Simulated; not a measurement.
# Dielectric response of Li2S (111) films, part 4 of 5

Wanted: ε of antifluorite Li2S (111) by finite fields on slabs, and the band edges against the vacuum where run.

Plane-wave DFT, PBE, built-in PAW (set soft_1); PAW set soft_1 (the session's first sound run).

So far, gap on the k-mesh (eV): step 2 (relaxation, 6 atoms, units 2) 3.58; step 14 (field on, atoms free, 9 atoms, units 3, field -0.05 V/Å) 3.59; step 16 (relaxing the slab, 15 atoms, units 5) 3.59; step 17 (single point, 15 atoms, units 5, field 0.05 V/Å) 3.50; step 18 (single point, 15 atoms, units 5, field -0.05 V/Å) 3.50.

## 20. Relaxing in the field, 15 atoms, units 5, field 0.05 V/Å

This step: plane-wave DFT, PBE, built-in PAW (set soft_1); PAW set soft_1.

The same pair of relaxations in the field for this thickness.

Input file input.yaml:

```yaml
crystal:
  lattice:
    - [4.0446507879, -2.9e-09, 0.0]
    - [-2.0223253915, 3.5027703332, 0.0]
    - [0.0, 0.0, 32.8609959289]
  atoms:
    - { symbol: Li, position: [0.6666666667, 0.3333333333, 0.2796664855] }
    - { symbol: S, position: [0.3333333333, 0.6666666667, 0.2989774981] }
    - { symbol: Li, position: [0.0, 0.0, 0.3252210475] }
    - { symbol: Li, position: [0.3333333333, 0.6666666667, 0.374536346] }
    - { symbol: S, position: [0.0, 0.0, 0.3998985034] }
    - { symbol: Li, position: [0.6666666667, 0.3333333333, 0.4248374539] }
    - { symbol: Li, position: [0.0, 0.0, 0.4750210885] }
    - { symbol: S, position: [0.6666666667, 0.3333333333, 0.5000000008] }
    - { symbol: Li, position: [0.3333333333, 0.6666666667, 0.5249789124] }
    - { symbol: Li, position: [0.6666666667, 0.3333333333, 0.5751625467] }
    - { symbol: S, position: [0.3333333333, 0.6666666667, 0.6001014979] }
    - { symbol: Li, position: [0.0, 0.0, 0.6254636539] }
    - { symbol: Li, position: [0.3333333333, 0.6666666667, 0.674778952] }
    - { symbol: S, position: [0.0, 0.0, 0.7010225011] }
    - { symbol: Li, position: [0.6666666667, 0.3333333333, 0.7203335126] }
kpoints:
  mp_grid: { grid: [6, 6, 1] }
hamiltonian:
  xc: pbe
  pseudopotentials: { kind: paw, paw: { folder: soft_1 } }
scf:
  occupations: { method: fixed }
  convergence: { dr2_threshold: 1.0e-10 }
efield:
  axis: 3
  dipole_correction: true
  ramp_position: 0.97
  ramp_width: 0.06
  amplitude: 0.05
relax:
  f_tol: 0.0006
  max_steps: 70
output:
  write_potential: true
  write_density: true
  volumetric_format: npy
```

Run with:

```sh
$ dft run input.yaml --threads 4 --pin off --max-ram 8192MiB --backend cpu --events-out ev --progress --plain --runs-dir out
```

Numbers of over 12 decimals in the logs are rounded to 6 here.

The program printed:

```text
[...]
Crystal: 15 atoms, lattice volume = 465.558 Å³
Basis set: ecut = 420 eV, 9121 PW (Γ), exchange–correlation on 60×60×450 points (8 copies of the dense FFT grid, shifted against one another)
Bands: 45, of which v1, the nominal top of the filled ones, is band 30 counted from 1 (29 counted from 0)
Symmetry: 6 space group operations
k-points: 7 of 36 (time reversal used)
[...]
- { symbol: S, position: [0.666667, 0.333333, 0.499920] }
    - { symbol: Li, position: [0.333333, 0.666667, 0.525006] }
    - { symbol: Li, position: [0.666667, 0.333333, 0.575191] }
    - { symbol: S, position: [0.333333, 0.666667, 0.600032] }
    - { symbol: Li, position: [0, 0, 0.625498] }
    - { symbol: Li, position: [0.333333, 0.666667, 0.674813] }
    - { symbol: S, position: [0, 0, 0.700952] }
    - { symbol: Li, position: [0.666667, 0.333333, 0.720479] }
[key lines of the parts left out:]
SCF converged after 6 iterations
Free energy (F): -6576.945774 eV
Fermi energy:    -1.202205 eV
Dipole field:    D = 0.023387 V/Å  (p = 0.060171 e·Å, saw-weighted, corrected)
```

It took 7.3 s on 4 threads of Intel Xeon Platinum 8559C (Emerald Rapids), shared host; peak memory 0.8 GiB; 27 s of CPU time.

The relaxation took 3 steps and lowered the energy by 2.5e-4 eV; the largest force on the free atoms ends at 1.7e-4 eV/Å.

The dipole is 0.0602 e·Å, and the gap on the mesh 3.569 eV.

## 21. Relaxing in the field, 15 atoms, units 5, field -0.05 V/Å

The opposite sign, again from the field-free geometry; the difference of the two cancels what relaxes without a field.

Changes to input.yaml since step 20:

```diff
@@ -34,3 +34,3 @@
   ramp_width: 0.06
-  amplitude: 0.05
+  amplitude: -0.05
 relax:
```

The program printed:

```text
[...]
Crystal: 15 atoms, lattice volume = 465.558 Å³
Basis set: ecut = 420 eV, 9121 PW (Γ), exchange–correlation on 60×60×450 points (8 copies of the dense FFT grid, shifted against one another)
Bands: 45, of which v1, the nominal top of the filled ones, is band 30 counted from 1 (29 counted from 0)
Symmetry: 6 space group operations
k-points: 7 of 36 (time reversal used)
[...]
- { symbol: S, position: [0.666667, 0.333333, 0.500080] }
    - { symbol: Li, position: [0.333333, 0.666667, 0.524959] }
    - { symbol: Li, position: [0.666667, 0.333333, 0.575145] }
    - { symbol: S, position: [0.333333, 0.666667, 0.600191] }
    - { symbol: Li, position: [0, 0, 0.625460] }
    - { symbol: Li, position: [0.333333, 0.666667, 0.674773] }
    - { symbol: S, position: [0, 0, 0.701132] }
    - { symbol: Li, position: [0.666667, 0.333333, 0.720231] }
[key lines of the parts left out:]
SCF converged after 6 iterations
Free energy (F): -6576.945774 eV
Fermi energy:    -1.202205 eV
Dipole field:    D = -0.023387 V/Å  (p = -0.060171 e·Å, saw-weighted, corrected)
```

The job ended after 6.9 s (4 threads; peak memory 0.8 GiB).

The relaxation took 3 steps and lowered the energy by 2.5e-4 eV; the largest force on the free atoms ends at 1.7e-4 eV/Å.

The dipole is -0.0602 e·Å, and the gap on the mesh 3.569 eV.

## 22. Response with the atoms relaxed, 15 atoms, units 5

This step: plane-wave DFT, PBE, built-in PAW (set soft_1); response to a field along the normal, atoms relaxed; PAW set soft_1.

Local field over the applied field, running mean. From the potentials at -0.05 and 0.05 V/Å; running mean over 3.302 Å, taken twice. Local field over applied field against z:

```csv
z (Å),local field over applied field
6,0.908
8,0.486
10,0.165
12,0.135
14,0.130
16,0.128
18,0.129
20,0.144
22,0.107
24,0.255
26,0.736
28,0.990
```

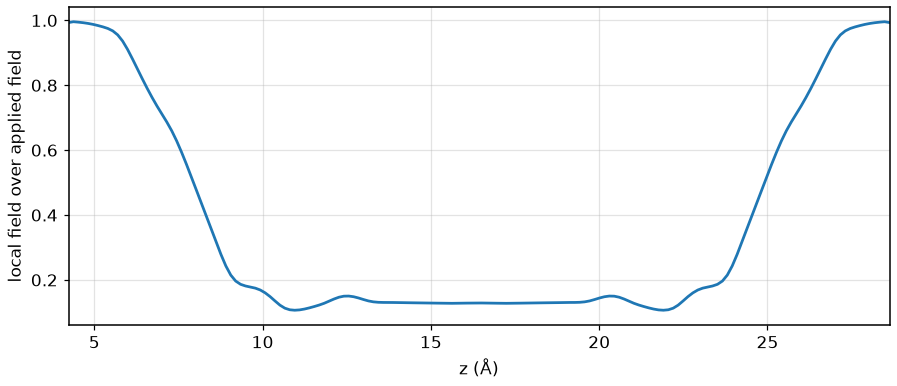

Local field over applied field, plotted against z.

The induced dipole is that of a conductor 15.37 Å thick.

## 23. Electronic ε from the series

This step: plane-wave DFT, PBE, built-in PAW (set soft_1); permittivity from the thickness series, atoms held; PAW set soft_1.

Each added layer adds t(1 − 1/ε) to the dipole term, so the slope against thickness gives ε without a choice of where the film ends.

This step gave:

* slope: 0.7417
* intercept of the fit: 2.082 Å
* ε of the interior: 3.871

The equivalent conductor thickness by distance between the outer atoms:

```csv
distance between the outer atoms (Å),equivalent conductor thickness (Å)
4.61,5.50
7.90,7.94
14.48,12.8
```

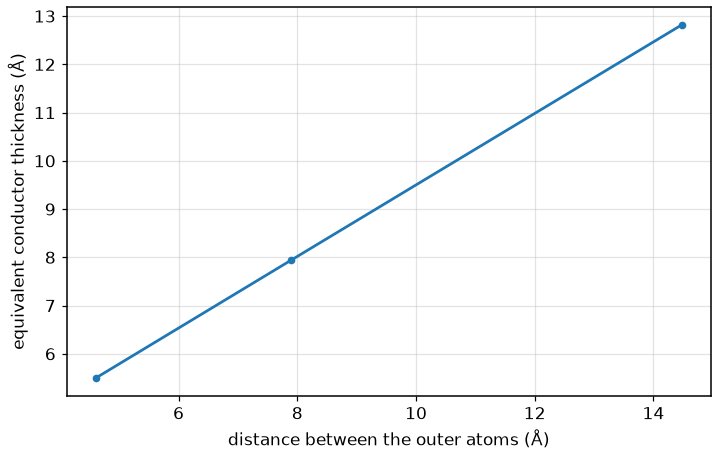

Equivalent conductor thickness, plotted against distance between the outer atoms.

By hand, from the thinnest and the thickest film: slope = (12.821 − 5.498) / (14.481 − 4.607) = 0.742, so ε = 1/(1 − 0.742) = 3.87.

## 24. Static ε from the series

This step: plane-wave DFT, PBE, built-in PAW (set soft_1); permittivity from the thickness series, atoms relaxed; PAW set soft_1.

The same fit for the relaxed films. The nearer its slope lies to 1, the more ε hangs on small errors.

This step gave:

```yaml
slope: 0.8710
intercept_of_the_fit: 2.757 Å
eps_of_the_interior: 7.749
```

Equivalent conductor thickness against distance between the outer atoms:

| distance between the outer atoms (Å) | equivalent conductor thickness (Å) |
| --- | --- |
| 4.61 | 6.77 |
| 7.90 | 9.64 |
| 14.48 | 15.4 |

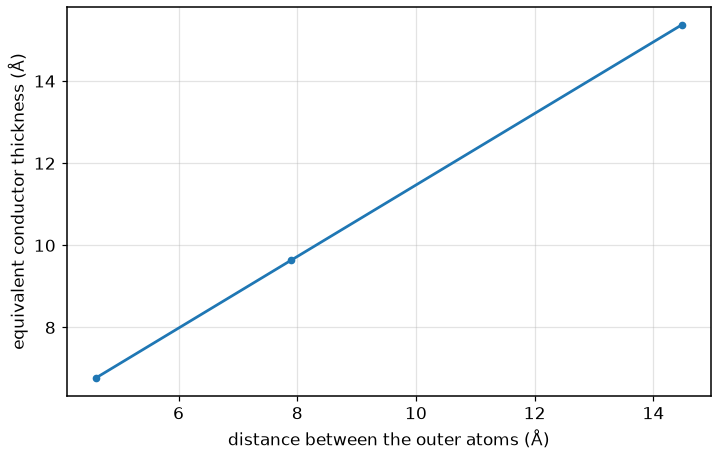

Equivalent conductor thickness, plotted against distance between the outer atoms.

By hand, from the thinnest and the thickest film: slope = (15.371 − 6.769) / (14.482 − 4.607) = 0.871, so ε = 1/(1 − 0.871) = 7.76. One nm of such a film has the capacitance of 3.9/7.76 = 0.50 nm of SiO₂ (its equivalent oxide thickness).

## 25. The bulk crystal

This step: plane-wave DFT, PBE, built-in PAW (set soft_1); PAW set soft_1.

System of this step: antifluorite Li2S. Symmetry: Fm-3m, No. 225, cubic system. Conventional cell: a = 5.720 Å, b = 5.720 Å, c = 5.720 Å, α = 90.00°, β = 90.00°, γ = 90.00°. S has 8 Li at 2.48 Å nearest. Li has 4 S at 2.48 Å nearest. Farther neighbours and most contacts between anions are not listed.

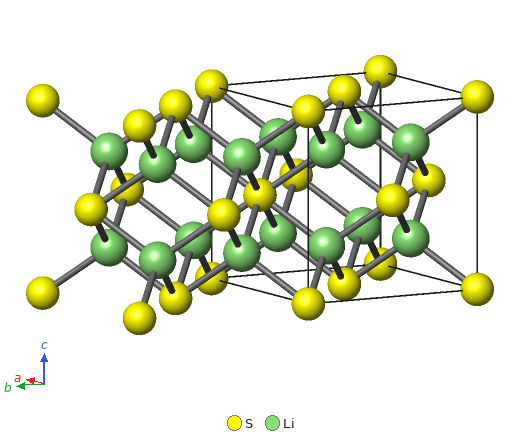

The cell of this step (sulfur yellow, lithium green). 1×2×1 conventional cells are drawn. Some periodic images of atoms are drawn too.

Band edges are better read in the bulk than in a thin slab, where confinement and surface states shift them. The bulk run gives them against its mean potential.

Input file input.yaml:

```yaml
crystal:
  lattice:
    - [0.0, 2.86, 2.86]
    - [2.86, 0.0, 2.86]
    - [2.86, 2.86, 0.0]
  atoms:
    - { symbol: S, position: [0.0, 0.0, 0.0] }
    - { symbol: Li, position: [0.25, 0.25, 0.25] }
    - { symbol: Li, position: [0.75, 0.75, 0.75] }
kpoints:
  mp_grid: { grid: [8, 8, 8] }
  band_path: { path: [VBM, CBM], npoints: 1 }
hamiltonian:
  xc: pbe
  pseudopotentials: { kind: paw, paw: { folder: soft_1 } }
scf:
  occupations: { method: fixed }
  convergence: { dr2_threshold: 1.0e-09 }
output:
  eigenvalues: true
checkpoint:
  write: bulk.run
  compress: false
  write_wavefunctions: false
```

The program printed:

```text
[...]
Crystal: 3 atoms, lattice volume = 46.787 Å³
Basis set: ecut = 420 eV, 941 PW (Γ)
Bands: 10, of which v1, the nominal top of the filled ones, is band 6 counted from 1 (5 counted from 0)
Symmetry: 48 space group operations
[...]
k-points: 29 of 512
[...]
SCF iter   1: F=—  HF=-1315.547109 eV  |F-HF|=—  |Δ(HF+E_count)|=         —  Δρ=2.55e-2  dr2=3.00e-1  ethr=3.10e-3  ⟨swp⟩=4.9  Hψ=1817  notcnv=0  defer=45
[...]
SCF iter   8: F=-1315.506722 eV  HF=-1315.506722 eV  |F-HF|=4.55e-12  |Δ(HF+E_count)|=  3.17e-10  Δρ=2.48e-7  dr2=1.24e-11  ethr=8.33e-12  ⟨swp⟩=4.7  Hψ=1254  notcnv=0
SCF 1 converged in 8 iterations: F = -1315.506722 eV  dr2 = 1.24e-11
[...]
SCF converged after 8 iterations
Free energy (F): -1315.506722 eV
[...]
Internal energy: -1315.506722 eV  (E = F + TS)
E sigma→0 (E₀):  -1315.506722 eV
Fermi energy:    2.245475 eV
[...]
--- Band table (eV; the first three rows and the last of 29) ---
[...]
```

It took 0.58 s on 4 threads; peak memory 0.32 GiB; 1.5 s of CPU time.

This step gave:

```
gap on the k-mesh                  : 3.399 eV
gap along the path                 : 3.399 eV
smallest direct gap along the path : 4.208 eV
gap, the smaller of path and mesh  : 3.399 eV
```

The gap is 3.40 eV.

## 26. Band edges against the vacuum, levels PBE

This step: plane-wave DFT, PBE, built-in PAW (set soft_1); band edges against the vacuum, bulk levels by PBE; PAW set soft_1.

System of this step: Li2S (111), 5 units. The cell holds 15 atoms: 10 Li and 5 S. Cell: a = 4.045 Å, b = 4.045 Å, c = 32.861 Å, α = 90.0°, β = 90.0°, γ = 120.0°. It derives from Li2S (antifluorite Li2S). Vacuum lies along c.

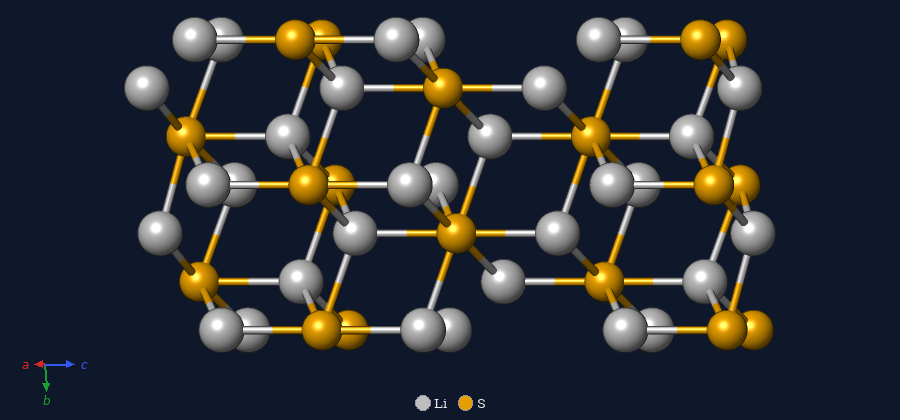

The cell of this step (lithium light grey, sulfur orange). 1×2×1 cells are drawn. Some periodic images of atoms are drawn too.

The averaged potential in the middle of the thickest slab ties the bulk's levels to the vacuum level.

Input file align.yaml:

```yaml
surface:
  bulk: { run: bulk.run }
  slab: { run: rel5.run, axis: 3 }
  face: plus
  period: 3.30244
```

Run with:

```sh
$ dft align-bands align.yaml -- --threads 4 --pin off
```

The program printed:

```text
plus face
ionisation energy 4.656 eV
electron affinity 1.257 eV
  bulk: levels by pbe on the potential of pbe; from 14.78 to 18.08 Å its average varies by 0.0250 eV and climbs by -0.0000; the bulk's density to 0.37 % (its layers are strained against the bulk's: take a thicker slab or side, or run the bulk at their strain); the bulk's run parts from the cell's at basis.xc_grid
  vacuum: slopes by 0.0000 eV/Å; line-up 5.4865 eV
  the slab's own level stands -0.025 eV from the bulk's
  of the slab's run: its band edges are its mesh's, and a band can turn off it. A run with kpoints.band_path: { path: [VBM, CBM], npoints: 1 } finds the zone's
```

Wall time 0.05 s (4 threads).

This step gave:

```
ionisation energy : 4.656 eV
electron affinity : 1.257 eV
slab level shift  : -0.02470 eV
```

Check by hand: ionisation energy less affinity, 4.66 − (1.26) = 3.40 eV, is the bulk gap at this level.

The program warns that the averaged potential varies by 0.03 eV in the slab's middle, which these edges carry as an error.

## 27. The bulk with HSE06

This step: plane-wave DFT, HSE06, built-in PAW (set soft_1); PAW set soft_1.

System of this step: antifluorite Li2S. It takes space group Fm-3m (No. 225, cubic). The conventional cell has a = 5.720 Å, b = 5.720 Å, c = 5.720 Å, α = 90.00°, β = 90.00°, γ = 90.00°. Nearest to S lie 8 Li at 2.48 Å. Li has 4 S at 2.48 Å nearest. Farther neighbours and most contacts between anions are not listed.

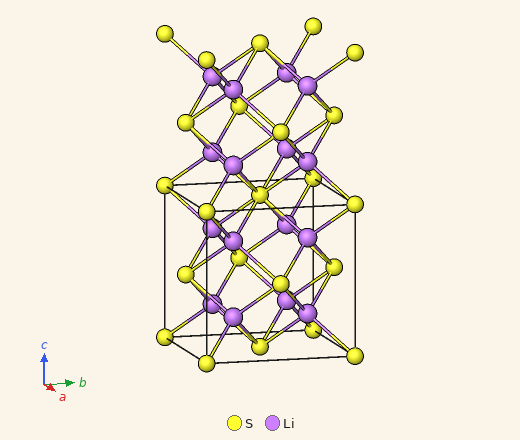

The cell of this step (sulfur yellow, lithium purple). 1×1×2 conventional cells are drawn. Some periodic images of atoms are drawn too.

A hybrid functional removes part of the gap error, and is affordable in the small bulk cell.

input.yaml, the sections that differ from step 25:

```yaml
kpoints:
  mp_grid: { grid: [6, 6, 6] }
hamiltonian:
  xc: hse06
  pseudopotentials: { kind: paw, paw: { folder: soft_1 } }
scf:
  occupations: { method: fixed }
  convergence: { dr2_threshold: 1.0e-08 }
checkpoint:
  write: bulk-hse.run
  compress: false
  write_wavefunctions: false
# crystal, output: as in step 25
```

Run with:

```sh
$ dft run input.yaml --threads 4 --pin off --max-ram 8192MiB --backend cpu --events-out ev --progress --plain --runs-dir out
```

The program printed:

```text
[...]
davidson cushion auto → on  (no smearing: the cushion is to keep the highest requested band from converging to the state above it; pin scf.eigensolver.cushion to override)
Crystal: 3 atoms, lattice volume = 46.787 Å³
Basis set: ecut = 420 eV, 941 PW (Γ)
Bands: 10, of which v1, the nominal top of the filled ones, is band 6 counted from 1 (5 counted from 0)
Symmetry: 48 space group operations
[...]
k-points: 16 of 216
[...]
SCF iter   1: F=—  HF=-1315.533275 eV  |F-HF|=—  |Δ(HF+E_count)|=         —  Δρ=2.51e-2  dr2=2.91e-1  ethr=1.00e-1  ⟨swp⟩=5.8  Hψ=617  notcnv=0
[...]
SCF iter   4: F=-1315.504431 eV  HF=-1315.504375 eV  |F-HF|=5.63e-5  |Δ(HF+E_count)|=   9.96e-4  Δρ=4.17e-4  dr2=6.79e-5  ethr=3.90e-5  ⟨swp⟩=3.0  Hψ=423  notcnv=0  defer=1
SCF 1 stopped early in 4 iterations: F = -1315.504431 eV  dr2 = 6.79e-5
[...]
Exchange kernel: α = 0.2500, screened, ω = 0.2079 Å⁻¹, Wigner–Seitz truncation, v(0) = 1046.6790 eV·Å³, q-mesh 6×6×6, nearest image of the exchange supercell L = 24.27 Å, pair-density grid 15×15×15, without the augmentation charges, whose exchange is taken in its separable form by FFT convolution over the k-point mesh (sized by the pseudopotential files, 24×24×24 at the most), smooth part of the exact exchange by density-matrix convolution
Frozen-core exchange: fock
SCF iter   1: F=—  HF=-1316.365761 eV  |F-HF|=—  |Δ(HF+E_count)|=         —  Δρ=2.61e-3  dr2=2.40e-3  ethr=5.66e-6  ⟨swp⟩=5.8  Hψ=796  notcnv=0
[...]
SCF iter   4: F=-1316.366689 eV  HF=-1316.366689 eV  |F-HF|=2.05e-8  |Δ(HF+E_count)|=   6.04e-6  Δρ=1.83e-5  dr2=1.17e-6  ethr=1.86e-7  ⟨swp⟩=3.1  Hψ=417  notcnv=0
SCF 2 stopped early in 4 iterations: F = -1316.366689 eV  dr2 = 1.17e-6
[...]
hybrid outer 1: dexx = +1.684e-3 eV, tail = 4.66e-6 eV
[...]
Frozen-core exchange: fock
SCF iter   1: F=—  HF=-1316.366718 eV  |F-HF|=—  |Δ(HF+E_count)|=         —  Δρ=1.87e-5  dr2=3.61e-7  ethr=1.94e-7  ⟨swp⟩=2.1  Hψ=385  notcnv=0
[...]
SCF iter   3: F=-1316.366718 eV  HF=-1316.366718 eV  |F-HF|=1.98e-9  |Δ(HF+E_count)|=   9.28e-8  Δρ=2.02e-6  dr2=3.45e-9  ethr=2.08e-11  ⟨swp⟩=4.1  Hψ=600  notcnv=0  defer=1
SCF 3 converged in 3 iterations: F = -1316.366718 eV  dr2 = 3.45e-9
hybrid outer 2: dexx = +1.072e-7 eV, tail = 7.63e-9 eV, Δε = 1.10e-3 eV (about 5.37e-5 eV left of the loop's levels)
hybrid SCF converged: 2 outer / 7 inner (+4 warm-up), last move |dexx| = 1.07e-7 eV, tail = 7.63e-9 eV
[...]
Free energy (F): -1316.366718 eV
Frozen-core exchange: fock
[...]
Internal energy: -1316.366718 eV  (E = F + TS)
E sigma→0 (E₀):  -1316.366718 eV
Fermi energy:    1.533691 eV
[...]
--- Band table (eV; the first three rows and the last of 16) ---
[...]
```

Wall time 3.8 s (4 threads); peak memory 1 GiB; 12 s of CPU time.

Numbers from this step:

| Property | Result |
| --- | --- |
| gap on the k-mesh | 4.344 eV |

The gap is 4.34 eV.

## 28. Band edges against the vacuum, levels HSE06

This step: plane-wave DFT, PBE, built-in PAW (set soft_1); band edges against the vacuum, bulk levels by HSE06; PAW set soft_1.

System of this step: Li2S (111), 5 units. The cell holds 15 atoms: 10 Li and 5 S. Its edges and angles: a = 4.045 Å, b = 4.045 Å, c = 32.861 Å, α = 90.0°, β = 90.0°, γ = 120.0°. It derives from Li2S (antifluorite Li2S). Vacuum lies along c.

The same line-up with the hybrid's levels.

Input file align.yaml:

```yaml
surface:
  bulk: { run: bulk.run, levels_from: { run: bulk-hse.run } }
  slab: { run: rel5.run, axis: 3 }
  face: plus
  period: 3.30244
```

Run with:

```sh
$ dft align-bands align.yaml -- --threads 4 --pin off
```

The program printed:

```text
plus face
ionisation energy 5.367 eV
electron affinity 1.023 eV
  bulk: levels by hse06 on the potential of pbe; from 14.78 to 18.08 Å its average varies by 0.0250 eV and climbs by -0.0000; the bulk's density to 0.37 % (its layers are strained against the bulk's: take a thicker slab or side, or run the bulk at their strain); the bulk's run parts from the cell's at basis.xc_grid, basis.xc_grid of the levels' run
  vacuum: slopes by 0.0000 eV/Å; line-up 5.4865 eV
  of the bulk's run: of the levels' run: its band edges are its mesh's, and a band can turn off it. A run with kpoints.band_path: { path: [VBM, CBM], npoints: 1 } finds the zone's
[...]
```

Elapsed: 0.07 s, on 4 threads.

This step gave:

* ionisation energy: 5.367 eV
* electron affinity: 1.023 eV

Check by hand: ionisation energy less affinity, 5.37 − (1.02) = 4.34 eV, is the bulk gap at this level.

The program warns that the averaged potential varies by 0.03 eV in the slab's middle, which these edges carry as an error.

(Part 4 of 5 ends here.)

[Logs are printed without paths, hosts, clocks, repeated set-up lines and the standing remarks that a program may print on its own settings, such as how far it seeks lower states.]

[Hosts, paths, dates, database ids (printed as entryN), source tags and the programs' standing remarks are cut or masked in the printed files.]

[Maps of the electrostatic potential energy from the program leave out the sawtooth potential of an applied field or a dipole correction, so their vacuum need not be flat; planar profiles and work functions include it.]
